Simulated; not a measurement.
# How settings change the result for twisted Ti3C2O2 MXene bilayer, 38.21° (98 atoms), part 3 of 3

Aim: see how far forces and energy of twisted Ti3C2O2 MXene bilayer, 38.21° (98 atoms) move when the settings change, and what each change costs. A setting counts as converged where the r.m.s. difference of forces stays under 1 % of the r.m.s. force.

Kohn-Sham DFT, PBE+D4, PAW (set soft_2), plane waves.

The cell: 42 Ti, 28 C and 28 O. The main run has no spin polarisation.

So far. Step 6 (Isolated slab (cell lengthened by the program)): Forces differ from the reference by 0.066 meV/Å r.m.s., 0.027 % of their size; the energy by +0.21 meV/atom. It took 2.2 times the reference's time (shared host, so rough). Step 7 (Γ point alone): Forces differ from the reference by 162 meV/Å r.m.s., 65 % of their size, far over a tolerance of 1 %; the energy by +31 meV/atom. The setting is coarser than the default on purpose.

## Step 9: What the reference run shows

With the settings judged, the reference run is read for its physics.

Length of the force by element:

```csv
element,coordination,atoms,mean length of the force (eV/Å),spread,least,most
C,all,28,0.623,0.171,0.192,0.919
O,all,28,0.235,0.0837,0.126,0.448
Ti,all,42,0.323,0.116,0.13,0.574
```

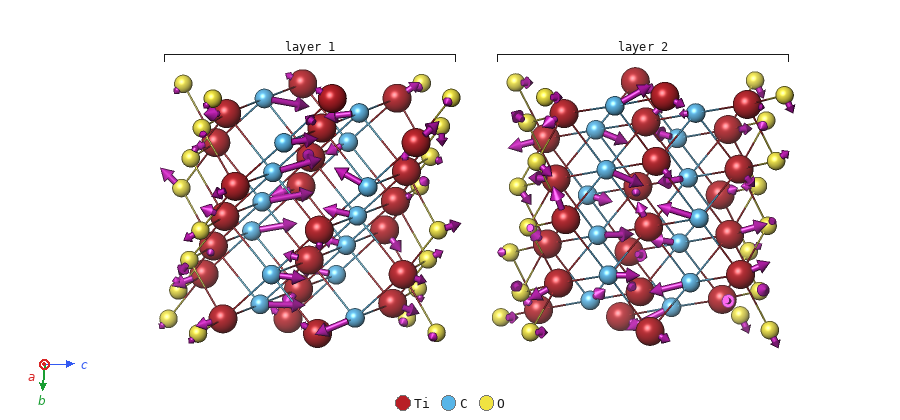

Forces as arrows; the longest in the cell is 0.919 eV/Å. Bonds to atoms that aren't drawn are left out. Some periodic images of atoms are drawn too.

Löwdin charges by element (they lack the spilled electrons, 0.027 e an atom on average):

```csv
element,coordination,atoms,mean charge (e),spread,least,most
C,all,28,-0.849,0.0016,-0.852,-0.846
O,all,28,-0.605,0.0044,-0.614,-0.598
Ti,all,42,1.03,0.122,0.857,1.13
```

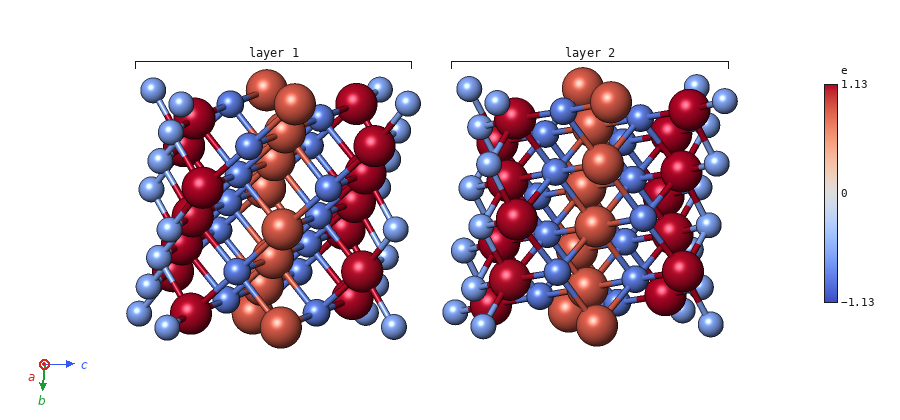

Atoms coloured by Löwdin charge. Bonds to atoms that aren't drawn are left out. Some periodic images of atoms are drawn too.

By region:

```csv
region,atoms,mean length of the force (eV/Å)
layer 1,49,0.389
layer 2,49,0.378
```

Density of states as counts of states in windows of 1 eV (from the Fermi level), total and the larger projections:

```csv
from (eV),to (eV),total,layer 1,layer 2,Ti d,O p,C p,C s
-10,-9,26.8,13.3,13.3,5.9,0.2,0.2,18.5
-9,-7,0.0,0.0,0.0,0.0,0.0,0.0,0.0
-7,-6,3.1,1.5,1.5,0.8,1.0,0.7,0.0
-6,-5,53.6,27.0,26.3,13.1,29.6,6.2,0.5
-5,-4,108.8,53.9,54.3,25.0,63.2,14.8,1.1
-4,-3,48.0,23.6,23.9,14.2,15.5,15.6,0.5
-3,-2,69.6,34.5,34.7,24.9,13.4,28.8,0.5
-2,-1,41.3,20.6,20.3,13.6,6.8,19.5,0.3
-1,0,12.4,6.1,6.2,4.4,2.8,4.8,0.0
0,1,22.2,11.0,11.0,16.1,2.6,3.1,0.1
1,2,61.4,30.5,30.4,52.8,3.9,3.3,0.4
```

The curve was stored every 0.100 eV, coarse against its broadening of 0.08 eV, so these counts are rough.

Between -26 and -10 eV lie 85 more states.

The stored curve holds about 449 of the 784 electrons; the rest, give or take the few that broadening carries across the Fermi level, lie in deeper levels below its range.

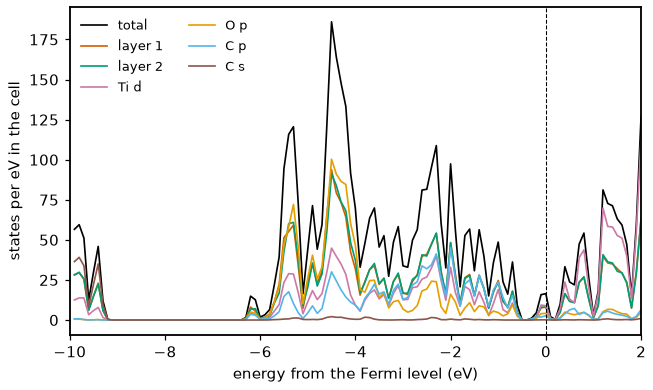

Total and projected density of states, with the broadening of the input.

The levels nearest the highest filled one (over half full), pooled over k-points and spins:

```csv
level less the highest filled one (eV),occupation
-0.0658,1.61
-0.0451,1.47
-0.0441,1.46
-0.043,1.45
-0.0288,1.33
0,1.06
0.355,0.002
0.374,0.001
0.381,0.001
0.401,0.001
0.412,0.001
0.421,0
```

Planar average of the electrostatic potential energy along the normal, with the Fermi level as zero, after a running mean with a triangular window 4 Å wide at its base:

```csv
height (Å),potential energy (eV)
0.0,6.01
1.3,6.01
2.4,6.01
3.7,6.01
4.8,5.65
6.1,1.13
7.3,-6.88
8.5,-9.05
9.7,-8.53
10.9,-8.63
12.2,-9.05
13.4,-7.53
14.6,-1.23
15.8,-0.53
17.0,-6.86
18.2,-9.06
19.5,-8.61
20.6,-8.58
21.9,-9.02
23.0,-7.49
24.3,0.23
25.6,5.45
26.7,6.00
28.0,6.01
29.1,6.01
30.4,6.01
```

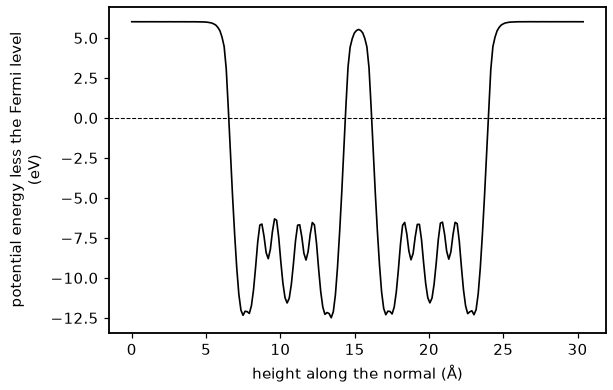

Planar average of the electrostatic potential energy; the dashed line is the Fermi level.

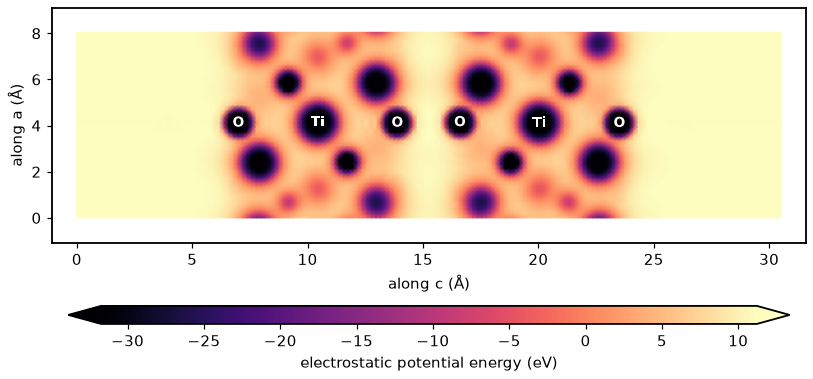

Electrostatic potential energy in the ca plane at fractional y = 0.000, with atoms of Ti and O within 0.2 Å of it. With pseudopotentials it is smooth inside the atoms' cores, unlike the true potential. The map starts off the cell's origin, so that atoms lie inside it.

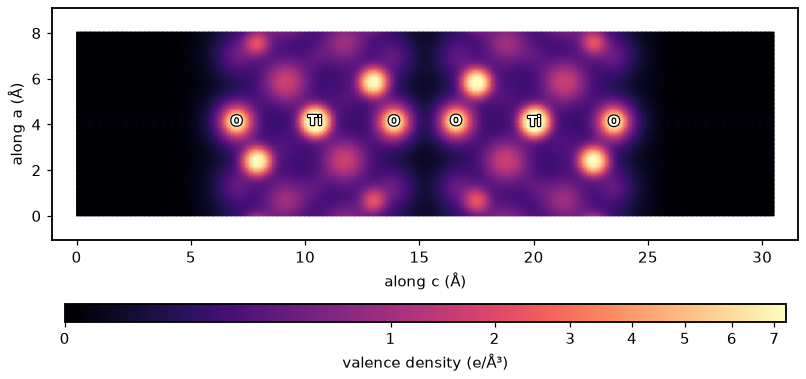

Valence density in the ca plane at fractional y = 0.000, with atoms of Ti and O within 0.2 Å of it. It is the smooth field of the valence electrons, not physical close to the nuclei. The map starts off the cell's origin, so that atoms lie inside it. The colour scale is stretched toward low values.

Mean Löwdin charges: C -0.85, O -0.60, Ti +1.03 e (they miss 0.34 % of the electrons, so they add up to more than the cell's charge). Within 0.4 eV of the Fermi level the largest share is Ti d (62 % of the projected weight). The potential stands 6.01 eV above the Fermi level over the upper face and 6.01 eV under the lower one, a reading of the work function, with no dipole correction.

## Step 10: Local order

These statistics describe the geometry on which the runs were made.

Normalised to the volume that the atoms fill. g(r), total and by pair (bins of 0.2 Å):

```csv
r (Å),total,Ti-Ti,Ti-C,Ti-O,C-C,C-O,O-O
1.90,1.80,0.00,0.00,7.35,0.00,0.00,0.00
2.10,3.12,0.00,12.50,0.26,0.00,0.00,0.00
2.30,0.02,0.00,0.07,0.00,0.00,0.00,0.00
2.50,0.00,0.00,0.00,0.00,0.00,0.00,0.00
2.70,0.47,0.00,0.00,0.00,0.00,2.81,0.14
2.90,0.53,0.00,0.00,0.00,0.00,2.85,0.84
3.10,3.87,10.53,0.00,0.00,14.28,0.00,9.50
3.30,0.05,0.00,0.00,0.00,0.00,0.00,0.56
3.50,0.28,0.00,0.00,0.99,0.00,0.00,0.50
3.70,1.60,0.00,4.29,2.24,0.00,0.00,0.00
3.90,0.20,0.00,0.62,0.19,0.00,0.00,0.00
4.10,0.54,0.00,0.00,0.22,0.00,2.60,0.76
4.30,0.64,2.10,0.00,0.22,2.37,0.00,0.17
4.50,0.41,0.07,0.00,1.57,0.00,0.00,0.16
4.70,1.22,0.06,0.77,4.17,0.00,0.00,0.00
4.90,1.80,0.12,6.81,0.09,0.00,0.15,0.79
5.10,0.96,0.11,0.00,0.32,0.00,5.26,0.00
5.30,1.84,5.50,0.00,0.00,6.37,0.19,3.42
5.50,0.13,0.27,0.00,0.14,0.00,0.30,0.00
5.70,0.12,0.12,0.01,0.13,0.00,0.21,0.39
5.90,0.36,0.08,0.13,0.26,0.00,1.37,0.36
6.10,0.86,2.04,0.11,0.06,2.40,0.34,2.40
6.30,0.95,0.22,0.11,3.44,0.00,0.16,0.16
6.50,1.38,0.17,4.42,0.81,0.00,0.29,0.15
6.70,0.77,0.08,0.09,0.09,0.23,4.06,0.29
6.90,1.13,2.53,0.00,1.86,1.68,0.14,0.57
7.10,0.89,0.16,2.43,0.99,0.10,0.12,0.00
7.30,0.31,0.22,0.16,0.24,0.14,1.00,0.02
```

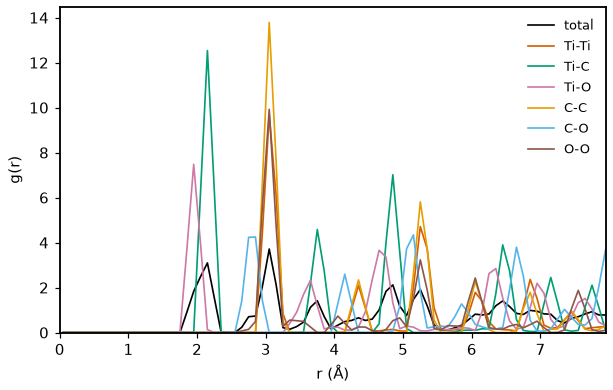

Pair distribution functions, lightly smoothed.

Bonds by pair of elements; cutoffs follow the first minimum of g(r), held within bounds set by covalent radii, and pairs that aren't listed don't count as bonded:

```csv
pair A-B,cutoff (Å),bonds,mean length (Å),spread (Å),shortest (Å),B about A,A about B
Ti-C,2.64,168,2.17,0.015,2.13,4,6
Ti-O,2.64,84,1.97,0.014,1.93,2,3
```

How many atoms have how many bonded neighbours:

```csv
element,mean,3,6
C,6,0,28
O,3,28,0
Ti,6,0,42
```

With the cutoffs above, all C atoms have 6, all O atoms have 3 and all Ti atoms have 6 bonded neighbours.

The surroundings of O28, picked at random, nearest first, numbered as they follow in the input and with coordinates relative to it.

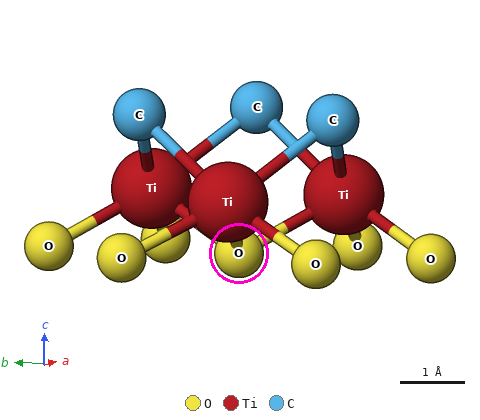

The atoms of the table, within 3.1 Å (arrows a, b, c point along x, y, z); some may hide others; the central atom is ringed.

```csv
atom,x,y,z,distance (Å),bonds,Löwdin charge (e),Fx,Fy,Fz (eV/Å)
O28,0.00,0.00,0.00,0.00,3,-0.61,-0.01,-0.14,0.07
Ti26,0.56,1.65,0.92,1.97,6,1.12,0.14,-0.12,-0.32
Ti5,-1.72,-0.35,0.91,1.97,6,1.13,0.04,0.03,-0.20
Ti19,1.13,-1.34,0.92,1.98,6,1.12,0.25,-0.01,-0.33
C10,-1.15,1.33,2.18,2.80,6,-0.85,-0.04,-0.16,0.90
C3,-0.56,-1.68,2.19,2.81,6,-0.85,-0.17,0.15,0.79
C24,1.74,0.33,2.19,2.81,6,-0.85,-0.12,-0.23,0.87
O35,-0.55,2.96,0.02,3.01,3,-0.60,-0.20,0.23,-0.12
O49,2.30,1.96,0.04,3.02,3,-0.61,0.02,0.13,-0.22
O14,-2.86,1.01,0.03,3.03,3,-0.60,-0.08,-0.31,-0.32
O21,0.57,-2.98,0.01,3.04,3,-0.61,0.03,-0.14,-0.03
O7,-2.30,-2.02,0.03,3.06,3,-0.61,0.02,0.09,-0.09
O42,2.89,-1.02,0.01,3.07,3,-0.61,-0.09,0.09,0.03
```

The column of bonds counts only the pairs Ti-C within 2.64 Å, Ti-O within 2.64 Å; other neighbours, such as metal atoms beside each other in a compound, aren't counted, and periodic images can show an atom twice.

## Step 11: Outcome

```
free energy per atom                          : -1306.3011 eV/atom
r.m.s. force component                        : 0.25 eV/Å
potential in mid-vacuum, over the Fermi level : 6.013 eV
wall time of the 6 DFT runs                   : 9 min
```

In words: Tightening the reference moves its forces by 0.027 % with cutting off the images along the normal and 9.0e-4 % with the preset high at the same cutoff, within the tolerance. No finished run tests a higher cutoff or a denser k-mesh on its own, so convergence there is open, and in a cell without a clear gap sampling can be the largest error. Of the other numerical variants, Γ point alone (65 %) and cutoff 200 eV (183 %) lie over 1 %. The change to functional RPBE+D4 moves the forces by 22 meV/Å r.m.s. (8.9 %).

In the run with isolated slab (cell lengthened by the program): the potential stands 6.01 eV above the Fermi level over the upper face and 6.01 eV under the lower one, a reading of the work function. In the reference run: levels near the Fermi energy are neither full nor empty under the smearing, so no gap is quoted. The potential stands 6.01 eV above the Fermi level over the upper face and 6.01 eV under the lower one, a reading of the work function, with no dipole correction. With the cutoffs above, all C atoms have 6, all O atoms have 3 and all Ti atoms have 6 bonded neighbours.

What to keep in mind: The geometry was built by rule, was displaced at random and isn't relaxed at this level: its force components are 0.25 eV/Å r.m.s.

Measured cost of this study's runs, whether or not they are used above (Ti3C2O2, 98 atoms), all on 4 threads of Intel Xeon 6975P-C (Granite Rapids), shared host:

| run | level | k-mesh | cutoff | runs | wall time |
| --- | --- | --- | --- | --- | --- |
| SCF and DOS | PBE+D4 | 2×2×1 | 420 eV | 3 | 90 s to 3.5 min each |
| SCF and DOS | RPBE+D4 | 2×2×1 | 420 eV | 1 | 88 s |
| SCF and DOS (altered settings) | PBE+D4 | 2×2×1 | 200 eV | 1 | 37 s |
| SCF and DOS (altered settings) | PBE+D4 | 1×1×1 | 420 eV | 1 | 18 s |

[Logs are printed without paths, hosts, clocks, repeated set-up lines and the standing remarks that a program may print on its own settings, such as how far it seeks lower states.]

[Hosts, paths, dates, database ids (printed as entryN), source tags and the programs' standing remarks are cut or masked in the printed files.]
